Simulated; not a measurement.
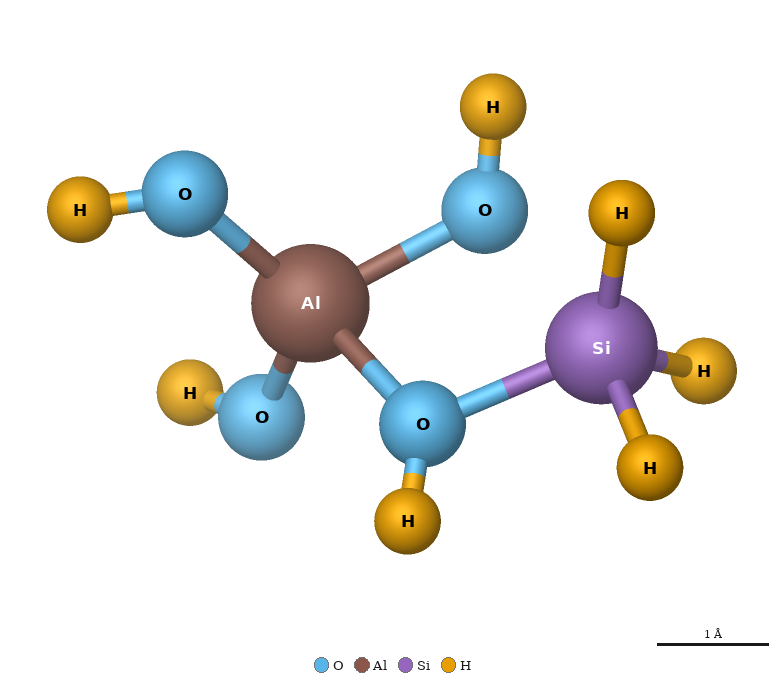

The structure as it stands in the input.

Input:

```yaml
crystal:
  periodic: [false, false, false]
  atoms:
    - {symbol: O, position_ang: [-0.809925, -0.244048, -0.987390]}
    - {symbol: Al, position_ang: [-0.171013, -0.954609, 0.516318]}
    - {symbol: O, position_ang: [1.015766, -2.171936, 0.432901]}
    - {symbol: O, position_ang: [-1.403608, -0.968446, 1.693896]}
    - {symbol: O, position_ang: [0.804860, 0.625339, 0.430582]}
    - {symbol: Si, position_ang: [0.285561, 1.520875, -0.990627]}
    - {symbol: H, position_ang: [-1.750120, -0.136488, -1.131795]}
    - {symbol: H, position_ang: [0.847786, -3.095879, 0.598458]}
    - {symbol: H, position_ang: [-1.359210, -1.489872, 2.491555]}
    - {symbol: H, position_ang: [1.582231, 0.943512, 0.891361]}
    - {symbol: H, position_ang: [0.793534, 1.067839, -2.302935]}
    - {symbol: H, position_ang: [-1.032167, 2.200866, -0.954625]}
    - {symbol: H, position_ang: [1.216605, 2.668151, -0.672799]}
basis:
  gaussian: {orbitals: def2-SVP}
hamiltonian: {xc: {name: r2SCAN}}
md: {timestep: 1 fs, n_steps: 20, ensemble: nve, temperature: 700, initial_velocities: maxwell_boltzmann, seed: 713}
```

Command:

```sh
dft run in.yaml --threads 4 --pin off --events-out ev --progress --plain --max-ram 11315MiB
```

What the program printed (its end):

```
mean field -22765.88061299 eV, -836.6306812592 hartree, gradient 1.2e-5 eV, S^2 0.000000; 1 other end points of the search recorded, 0 dependent functions left out
the calculation of the forces begins
reference -22765.88062675 eV, -836.6306817651 hartree; 33, 33 occupied and 94, 94 virtual orbitals, 1367 factors
md step    20: t =    20.00 fs  T =   258.7 K  F+E_penalty+E_count = -22765.88061299 eV  E_kin = 0.367881 eV  conserved = -22765.51273240 eV  (28 SCF iters)
Total energy: -22765.88062675 eV, -836.6306817651 hartree
Atom 0 at    -0.904150    -0.295085    -1.025875 Å, force     1.274743    -0.208093     0.910973 eV/Å
Atom 1 at    -0.186067    -0.968866     0.582753 Å, force    -0.585459    -0.308432    -1.270000 eV/Å
Atom 2 at     1.025800    -2.114398     0.340323 Å, force     0.471098    -0.873814     0.132747 eV/Å
Atom 3 at    -1.411346    -1.007026     1.767460 Å, force    -0.381616    -0.212187     1.179055 eV/Å
Atom 4 at     0.792902     0.579428     0.438018 Å, force     0.145944     1.315408     1.890618 eV/Å
Atom 5 at     0.352948     1.566432    -1.042449 Å, force     1.383105    -0.783802     0.740206 eV/Å
Atom 6 at    -1.819361    -0.051195    -0.899410 Å, force    -0.627702     0.174990    -0.128131 eV/Å
Atom 7 at     1.356061    -3.017576     0.423478 Å, force    -0.486759     0.656826    -0.008456 eV/Å
Atom 8 at    -1.682267    -1.370789     2.642136 Å, force     0.634677     0.475901    -1.461034 eV/Å
Atom 9 at     1.105845     1.045668     1.275825 Å, force    -0.305864    -0.554981    -1.806836 eV/Å
Atom 10 at     1.187103     1.134856    -2.206688 Å, force    -0.343818    -0.190956     0.149691 eV/Å
Atom 11 at    -0.951623     2.101196    -1.428913 Å, force    -0.338518     0.536453     0.170060 eV/Å
Atom 12 at     1.277195     2.666128    -0.427035 Å, force    -0.839832    -0.027312    -0.498893 eV/Å
Dipole moment:    -0.101543     0.052687     0.590365 e Å
```

Self-consistency was reached.

Time and hardware: the run behind this (13 atoms in its input) needed 54 s of wall time on 4 threads of Arm Neoverse V2. The host was shared, and the program was a development build.
